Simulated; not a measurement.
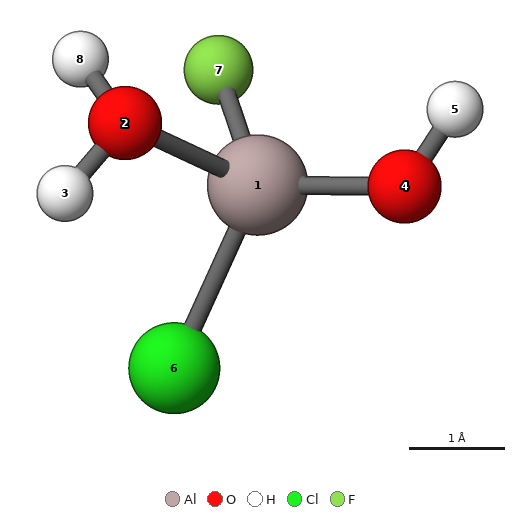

Fig. 1: The input geometry (ball-and-stick view, seen at a tilt; atoms are numbered from 1 in the order of the input). Sticks mark near contacts. Bond lengths as drawn: Al–Cl 2.14 Å, Al–F 1.69 Å, Al–O 1.72 to 2.01 Å and H–O 0.97 to 0.98 Å.

# AlH₃ClO₂F: nudged elastic band

The run: nudged elastic band of AlH₃ClO₂F. Method and program: RKS PBE-D4/6-31G*.

One setting was made poor on purpose. It belongs to a series of runs on one base structure; here: band between the two ends. Figures and captions count atoms from 1; the log counts them from 0 in places.

The input
```yaml
crystal:
  periodic: [false, false, false]
  atoms:
    - { symbol: Al, position_ang: [0.054885, 0.388585, -0.117529] }
    - { symbol: O, position_ang: [-0.105321, -0.009057, 1.842033] }
    - { symbol: H, position_ang: [-1.022425, -0.333733, 1.993539] }
    - { symbol: O, position_ang: [1.239894, -0.627257, -0.842039] }
    - { symbol: H, position_ang: [2.162061, -0.316059, -0.841619] }
    - { symbol: Cl, position_ang: [-1.97415, -0.096466, -0.602187] }
    - { symbol: F, position_ang: [0.396625, 2.006172, 0.217542] }
    - { symbol: H, position_ang: [-0.06087, 0.894416, 2.23116] }
basis:
  gaussian: { orbitals: "6-31G*" }
hamiltonian:
  xc: pbe
  dispersion: d4
neb:
  order_check: false
  images: 7
  f_tol: 0.05
  max_iterations: 60
  spring: 0.1
  final_atoms:
    - { symbol: Al, position_ang: [0.18203437, 0.52438011, -0.04194401] }
    - { symbol: O, position_ang: [-0.09676597, 0.02995225, 1.87815285] }
    - { symbol: H, position_ang: [-1.01005838, -0.33207784, 1.94334576] }
    - { symbol: O, position_ang: [1.64218475, -0.17740846, -0.6204269] }
    - { symbol: H, position_ang: [1.56391202, -0.95122925, -1.20514679] }
    - { symbol: Cl, position_ang: [-1.69903691, -0.25599021, -0.74218062] }
    - { symbol: F, position_ang: [0.22417715, 2.15812213, 0.35107195] }
    - { symbol: H, position_ang: [-0.11574802, 0.91085225, 2.31802778] }
  initial_path:
    images:
      - { positions_ang: [[0.054885, 0.388585, -0.117529], [-0.105321, -0.009057, 1.842033], [-1.022425, -0.333733, 1.993539], [1.239894, -0.627257, -0.842039], [2.162061, -0.316059, -0.841619], [-1.97415, -0.096466, -0.602187], [0.396625, 2.006172, 0.217542], [-0.06087, 0.894416, 2.23116]] }
      - { positions_ang: [[0.04383285, 0.29465215, -0.09011257], [-0.08587565, -0.01831106, 1.91176937], [-1.00196908, -0.3362233, 2.10356244], [1.32188163, -0.45810309, -0.84887511], [2.09111514, -0.46093214, -0.89245183], [-1.95564815, -0.0651462, -0.74097283], [0.31574848, 1.9750798, 0.33136451], [-0.03838622, 0.97558484, 2.10661602]] }
      - { positions_ang: [[0.0327807, 0.2007193, -0.06269614], [-0.06643031, -0.02756512, 1.98150573], [-0.98151316, -0.3387136, 2.21358589], [1.40386927, -0.28894919, -0.85571123], [2.02016928, -0.60580527, -0.94328466], [-1.9371463, -0.0338264, -0.87975866], [0.23487196, 1.94398761, 0.44518703], [-0.01590244, 1.05675367, 1.98207204]] }
      - { positions_ang: [[0.02172855, 0.10678645, -0.03527971], [-0.04698496, -0.03681919, 2.0512421], [-0.96105724, -0.3412039, 2.32360933], [1.4858569, -0.11979528, -0.86254734], [1.94922342, -0.75067841, -0.99411749], [-1.91864445, -0.0025066, -1.0185445], [0.15399544, 1.91289541, 0.55900954], [0.00658134, 1.13792251, 1.85752807]] }
      - { positions_ang: [[0.0106764, 0.01285361, -0.00786328], [-0.02753962, -0.04607325, 2.12097846], [-0.94060132, -0.3436942, 2.43363278], [1.56784454, 0.04935863, -0.86938345], [1.87827756, -0.89555155, -1.04495032], [-1.9001426, 0.0288132, -1.15733033], [0.07311892, 1.88180322, 0.67283205], [0.02906513, 1.21909134, 1.73298409]] }
      - { positions_ang: [[0.05351589, 0.14073523, -0.01638346], [-0.04484621, -0.02706687, 2.06027206], [-0.95796559, -0.34079011, 2.31106102], [1.58642959, -0.00733314, -0.80714432], [1.79968618, -0.90947097, -1.08499944], [-1.84986618, -0.04238765, -1.0535429], [0.11088348, 1.95088295, 0.59239202], [-0.00713816, 1.14203157, 1.87924501]] }
      - { positions_ang: [[0.09635538, 0.26861686, -0.02490365], [-0.0621528, -0.0080605, 1.99956566], [-0.97532985, -0.33788602, 2.18848927], [1.60501464, -0.06402491, -0.74490518], [1.72109479, -0.9233904, -1.12504856], [-1.79958975, -0.1135885, -0.94975548], [0.14864803, 2.01996268, 0.511952], [-0.04334145, 1.0649718, 2.02550593]] }
      - { positions_ang: [[0.13919488, 0.39649848, -0.03342383], [-0.07945938, 0.01094588, 1.93885925], [-0.99269412, -0.33498193, 2.06591751], [1.6235997, -0.12071668, -0.68266604], [1.6425034, -0.93730982, -1.16509767], [-1.74931333, -0.18478935, -0.84596805], [0.18641259, 2.08904241, 0.43151197], [-0.07954474, 0.98791203, 2.17176686]] }
      - { positions_ang: [[0.18203437, 0.52438011, -0.04194401], [-0.09676597, 0.02995225, 1.87815285], [-1.01005838, -0.33207784, 1.94334576], [1.64218475, -0.17740846, -0.6204269], [1.56391202, -0.95122925, -1.20514679], [-1.69903691, -0.25599021, -0.74218062], [0.22417715, 2.15812213, 0.35107195], [-0.11574802, 0.91085225, 2.31802778]] }
```

Hardware: 2 threads of Arm Neoverse V2, 24 GiB of memory available, shared host.

Run as:
```bash
dft run input.yaml --threads 2 --pin off --max-ram 3072MiB --backend cpu --events-out ev --progress --plain --runs-dir out
```

What the program printed
```
Engine: dft, aarch64-unknown-linux-gnu
Functional definition: PBE
  parameter kappa = 0.804
  parameter beta = 0.06672455060314922
  exchange = pbe_x(kappa = kappa, mu = beta*pi^2/3)
  correlation = pbe_c(beta = beta)
969 factors; their error is unknown
mean field evaluation 1: about -25957.6355 eV, gradient 8.0e1 eV
mean field evaluation 2: about -25901.8266 eV, gradient 1.8e2 eV
mean field evaluation 4: about -25968.2056 eV, gradient 1.4e1 eV
mean field evaluation 8: about -25968.4860 eV, gradient 1.2e-1 eV
mean field evaluation 16: about -25968.4525 eV, gradient 1.0e-4 eV
mean field -25968.45252767 eV, -954.3230283424 hartree, gradient 2.2e-5 eV, S^2 0.000000; 0 other end points of the search recorded, 0 dependent functions left out
the calculation of the forces begins
reference -25968.45257534 eV, -954.3230300945 hartree; 29, 29 occupied and 60, 60 virtual orbitals, 969 factors
969 factors; their error is unknown
mean field evaluation 32: about -25968.4678 eV, gradient 5.4e-4 eV
mean field -25968.46777187 eV, -954.3235885567 hartree, gradient 1.6e-5 eV, S^2 0.000000; 0 other end points of the search recorded, 0 dependent functions left out
[... from here on the field's lines of each further geometry are left out, up to the last ...]
NEB iter   1: max|band force component| = 3.393e1 eV/Å  barrier→ = 4.2611 eV  barrier← = 4.2763 eV  Δτ_max = 0.2000 Å  (242 SCF iters)
NEB iter   2: max|band force component| = 1.612e0 eV/Å  barrier→ = 0.8344 eV  barrier← = 0.8496 eV  Δτ_max = 0.2000 Å  (214 SCF iters)
NEB iter   3: max|band force component| = 1.144e0 eV/Å  barrier→ = 0.6228 eV  barrier← = 0.6381 eV  Δτ_max = 0.1941 Å  (198 SCF iters)
NEB iter   4: max|band force component| = 1.240e0 eV/Å  barrier→ = 0.5430 eV  barrier← = 0.5583 eV  Δτ_max = 0.0990 Å  (196 SCF iters)
NEB iter   5: max|band force component| = 1.242e0 eV/Å  barrier→ = 0.4070 eV  barrier← = 0.4223 eV  Δτ_max = 0.0503 Å  (194 SCF iters)
NEB iter   6: max|band force component| = 7.714e-1 eV/Å  barrier→ = 0.2852 eV  barrier← = 0.3004 eV  Δτ_max = 0.1007 Å  (192 SCF iters)
NEB iter   7: max|band force component| = 1.243e0 eV/Å  barrier→ = 0.1833 eV  barrier← = 0.1986 eV  Δτ_max = 0.0503 Å  (195 SCF iters)
NEB iter   8: max|band force component| = 3.148e-1 eV/Å  barrier→ = 0.1463 eV  barrier← = 0.1615 eV  CI = image 4  Δτ_max = 0.1005 Å  (191 SCF iters)
NEB iter   9: max|band force component| = 3.681e-1 eV/Å  barrier→ = 0.0936 eV  barrier← = 0.1089 eV  CI = image 4  Δτ_max = 0.0498 Å  (192 SCF iters)
NEB iter  10: max|band force component| = 2.592e-1 eV/Å  barrier→ = 0.0858 eV  barrier← = 0.1011 eV  CI = image 4  Δτ_max = 0.0497 Å  (190 SCF iters)
NEB iter  11: max|band force component| = 1.987e-1 eV/Å  barrier→ = 0.0759 eV  barrier← = 0.0911 eV  CI = image 4  Δτ_max = 0.0991 Å  (183 SCF iters)
NEB iter  12: max|band force component| = 2.002e-1 eV/Å  barrier→ = 0.0629 eV  barrier← = 0.0781 eV  CI = image 4  Δτ_max = 0.0497 Å  (192 SCF iters)
NEB iter  13: max|band force component| = 1.853e-1 eV/Å  barrier→ = 0.0550 eV  barrier← = 0.0702 eV  CI = image 4  Δτ_max = 0.0498 Å  (184 SCF iters)
NEB iter  14: max|band force component| = 1.623e-1 eV/Å  barrier→ = 0.0549 eV  barrier← = 0.0702 eV  CI = image 1  Δτ_max = 0.0992 Å  (186 SCF iters)
NEB iter  15: max|band force component| = 1.629e-1 eV/Å  barrier→ = 0.0660 eV  barrier← = 0.0813 eV  CI = image 1  Δτ_max = 0.0999 Å  (188 SCF iters)
NEB iter  16: max|band force component| = 1.606e-1 eV/Å  barrier→ = 0.0724 eV  barrier← = 0.0877 eV  CI = image 1  Δτ_max = 0.0496 Å  (188 SCF iters)
NEB iter  17: max|band force component| = 9.601e-2 eV/Å  barrier→ = 0.0726 eV  barrier← = 0.0879 eV  CI = image 1  Δτ_max = 0.0997 Å  (189 SCF iters)
NEB iter  18: max|band force component| = 7.403e-2 eV/Å  barrier→ = 0.0723 eV  barrier← = 0.0876 eV  CI = image 1  Δτ_max = 0.0995 Å  (191 SCF iters)
NEB iter  19: max|band force component| = 7.158e-2 eV/Å  barrier→ = 0.0723 eV  barrier← = 0.0875 eV  CI = image 1  Δτ_max = 0.0991 Å  (189 SCF iters)
NEB iter  20: max|band force component| = 6.825e-2 eV/Å  barrier→ = 0.0722 eV  barrier← = 0.0875 eV  CI = image 1  Δτ_max = 0.0467 Å  (190 SCF iters)
the calculation of the forces begins
reference -25968.46585594 eV, -954.3235181474 hartree; 29, 29 occupied and 60, 60 virtual orbitals, 969 factors
969 factors; their error is unknown
mean field -25968.38005661 eV, -954.3203650802 hartree, gradient 8.4e-6 eV, S^2 0.000000; 1 other end points of the search recorded, 0 dependent functions left out
the calculation of the forces begins
reference -25968.38010405 eV, -954.3203668236 hartree; 29, 29 occupied and 60, 60 virtual orbitals, 969 factors
NEB iter  21: max|band force component| = 3.109e-2 eV/Å  barrier→ = 0.0722 eV  barrier← = 0.0875 eV  CI = image 1  Δτ_max = 0.0000 Å  (376 SCF iters)
```

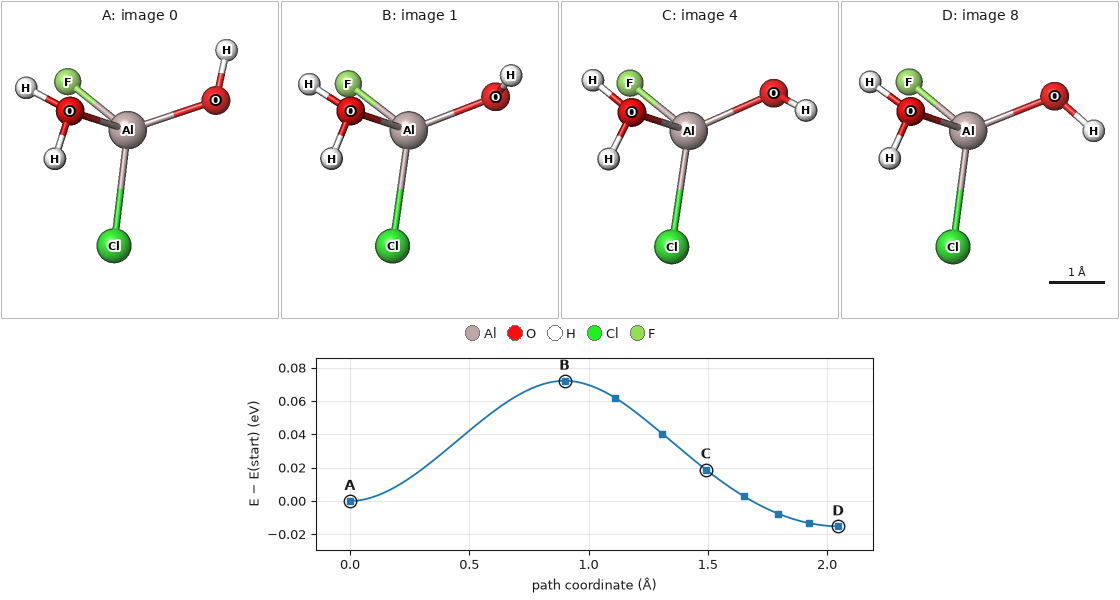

Fig. 2: Images of the last band (counted from 0; ball-and-stick, seen at a tilt) above the energy along the path; the line is a cubic interpolation that uses the forces. The highest image is number 1, 0.072 eV above the start and 0.087 eV above the end (the climbing image); the end lies 0.015 eV below the start. The path is 2.05 Å long. The band converged in 21 iterations.

```
Total energy: -25968.53741452 eV, -954.3261478768 hartree
Atom 0 at     0.037409     0.517776    -0.166443 Å, force    -0.001237     0.002874     0.004235 eV/Å
Atom 1 at     0.019213    -0.024388     1.769075 Å, force    -0.003534     0.002152    -0.002668 eV/Å
Atom 2 at    -0.882656    -0.388178     1.928929 Å, force     0.001097    -0.000550     0.000825 eV/Å
Atom 3 at     1.362761    -0.212666    -0.982517 Å, force     0.001619    -0.000478    -0.001056 eV/Å
Atom 4 at     1.934755    -0.842997    -0.514275 Å, force    -0.000376    -0.000102     0.000244 eV/Å
Atom 5 at    -1.954187    -0.152911    -0.607071 Å, force     0.001273    -0.000261     0.001059 eV/Å
Atom 6 at     0.140063     2.143815     0.260586 Å, force     0.000221    -0.000848    -0.002263 eV/Å
Atom 7 at     0.033341     0.866150     2.192616 Å, force     0.000938    -0.002787    -0.000375 eV/Å
Dipole moment:     0.134694    -0.285595     1.044095 e Å
this run last wrote the band of iteration 21 to [file]
```

The last band as extended XYZ (Å, eV, eV/Å)
```
8
Properties=species:S:1:pos:R:3:forces:R:3 image=0 energy=-25968.60956
Al    0.0549    0.3886   -0.1175    0.0015  -0.0037  -0.0046
O    -0.1053   -0.0091    1.8420   -0.0029  -0.0038   0.0021
H    -1.0224   -0.3337    1.9935    0.0027   0.0010  -0.0002
O     1.2399   -0.6273   -0.8420   -0.0008   0.0046   0.0047
H     2.1621   -0.3161   -0.8416   -0.0017   0.0014  -0.0006
Cl   -1.9742   -0.0965   -0.6022    0.0003   0.0018   0.0017
F     0.3966    2.0062    0.2175    0.0019  -0.0016  -0.0026
H    -0.0609    0.8944    2.2312   -0.0010   0.0003  -0.0005
8
Properties=species:S:1:pos:R:3:forces:R:3 image=1 energy=-25968.53737
Al    0.0374    0.5178   -0.1664   -0.0012   0.0029   0.0042
O     0.0192   -0.0244    1.7691   -0.0035   0.0022  -0.0027
H    -0.8827   -0.3882    1.9289    0.0011  -0.0006   0.0008
O     1.3628   -0.2127   -0.9825    0.0016  -0.0005  -0.0011
H     1.9348   -0.8430   -0.5143   -0.0004  -0.0001   0.0002
Cl   -1.9542   -0.1529   -0.6071    0.0013  -0.0003   0.0011
F     0.1401    2.1438    0.2606    0.0002  -0.0008  -0.0023
H     0.0333    0.8661    2.1926    0.0009  -0.0028  -0.0004
8
Properties=species:S:1:pos:R:3:forces:R:3 image=2 energy=-25968.54742
Al    0.0604    0.5482   -0.1488   -0.0077   0.0022   0.0064
O    -0.0011   -0.0535    1.7671   -0.0022   0.0086   0.0029
H    -0.9118   -0.4053    1.9023    0.0003   0.0088  -0.0012
O     1.4535   -0.0952   -0.9240    0.0320   0.0359   0.0248
H     1.8555   -0.9190   -0.6025   -0.0355  -0.0415  -0.0347
Cl   -1.9105   -0.1542   -0.6448    0.0167  -0.0224  -0.0053
F     0.1193    2.1661    0.3072   -0.0064   0.0085  -0.0001
H     0.0254    0.8195    2.2244    0.0029  -0.0002   0.0073
8
Properties=species:S:1:pos:R:3:forces:R:3 image=3 energy=-25968.56915
Al    0.0921    0.5670   -0.1326    0.0204  -0.0158   0.0306
O    -0.0355   -0.0601    1.7715   -0.0221   0.0101   0.0141
H    -0.9588   -0.3876    1.8797    0.0066   0.0129   0.0017
O     1.5361   -0.0527   -0.8345    0.0078   0.0249   0.0529
H     1.7686   -0.9870   -0.6999   -0.0411  -0.0253  -0.0765
Cl   -1.8585   -0.1501   -0.6917    0.0282  -0.0313  -0.0197
F     0.1369    2.1806    0.3319   -0.0043   0.0215  -0.0090
H     0.0099    0.7966    2.2565    0.0045   0.0030   0.0059
8
Properties=species:S:1:pos:R:3:forces:R:3 image=4 energy=-25968.59065
Al    0.1001    0.5632   -0.1135    0.0028  -0.0014   0.0248
O    -0.0369   -0.0393    1.7946   -0.0050   0.0088   0.0118
H    -0.9572   -0.3712    1.9061   -0.0196   0.0094   0.0117
O     1.5667   -0.0369   -0.7800    0.0431   0.0163   0.0277
H     1.7121   -0.9962   -0.8365   -0.0430  -0.0195  -0.0737
Cl   -1.8217   -0.2131   -0.6945    0.0295  -0.0280  -0.0078
F     0.1170    2.1846    0.3233   -0.0023   0.0044  -0.0047
H     0.0105    0.8156    2.2813   -0.0055   0.0101   0.0101
8
Properties=species:S:1:pos:R:3:forces:R:3 image=5 energy=-25968.60686
Al    0.1214    0.5573   -0.0940    0.0123  -0.0055   0.0106
O    -0.0552   -0.0240    1.8167   -0.0012   0.0081   0.0125
H    -0.9790   -0.3488    1.9196   -0.0131   0.0085   0.0056
O     1.5979   -0.0534   -0.7311    0.0153  -0.0036   0.0289
H     1.6578   -0.9987   -0.9516   -0.0262   0.0016  -0.0619
Cl   -1.7808   -0.2382   -0.7113    0.0180  -0.0261  -0.0068
F     0.1333    2.1819    0.3293    0.0048   0.0057   0.0031
H    -0.0047    0.8305    2.3033   -0.0099   0.0112   0.0080
8
Properties=species:S:1:pos:R:3:forces:R:3 image=6 energy=-25968.61720
Al    0.1421    0.5468   -0.0751    0.0162   0.0142   0.0068
O    -0.0718   -0.0078    1.8393    0.0029   0.0181   0.0062
H    -0.9971   -0.3315    1.9304   -0.0096   0.0037   0.0040
O     1.6190   -0.0863   -0.6901    0.0028  -0.0149   0.0173
H     1.6152   -0.9897   -1.0509   -0.0118   0.0106  -0.0409
Cl   -1.7467   -0.2545   -0.7249    0.0095  -0.0159  -0.0024
F     0.1603    2.1751    0.3390    0.0015  -0.0201   0.0025
H    -0.0303    0.8545    2.3131   -0.0116   0.0042   0.0066
8
Properties=species:S:1:pos:R:3:forces:R:3 image=7 energy=-25968.62287
Al    0.1630    0.5352   -0.0577    0.0066   0.0006  -0.0029
O    -0.0875    0.0108    1.8595   -0.0002   0.0044   0.0032
H    -1.0108   -0.3222    1.9362   -0.0009   0.0007   0.0020
O     1.6341   -0.1301   -0.6522    0.0019  -0.0088   0.0089
H     1.5860   -0.9732   -1.1354   -0.0061   0.0072  -0.0196
Cl   -1.7192   -0.2608   -0.7351    0.0049  -0.0066   0.0007
F     0.1909    2.1660    0.3458    0.0026  -0.0047   0.0035
H    -0.0659    0.8809    2.3199   -0.0088   0.0071   0.0041
8
Properties=species:S:1:pos:R:3:forces:R:3 image=8 energy=-25968.62483
Al    0.1820    0.5244   -0.0419   -0.0093   0.0097  -0.0064
O    -0.0968    0.0300    1.8782   -0.0141   0.0026   0.0010
H    -1.0101   -0.3321    1.9433    0.0062  -0.0042  -0.0033
O     1.6422   -0.1774   -0.6204    0.0126  -0.0085   0.0022
H     1.5639   -0.9512   -1.2051   -0.0015   0.0021  -0.0023
Cl   -1.6990   -0.2560   -0.7422    0.0018   0.0004   0.0059
F     0.2242    2.1581    0.3511   -0.0022  -0.0056   0.0033
H    -0.1157    0.9109    2.3180    0.0065   0.0035  -0.0003
```

Summary

- outcome: converged
- highest image above the start: 0.072 eV
- highest image above the end: 0.087 eV
- wall time: 3.3 min (CPU time 6.5 min)
- peak memory: 0.13 GiB

A deliberately poor setting: spring. Whether the highest image is a saddle point, and of what order, was not checked.
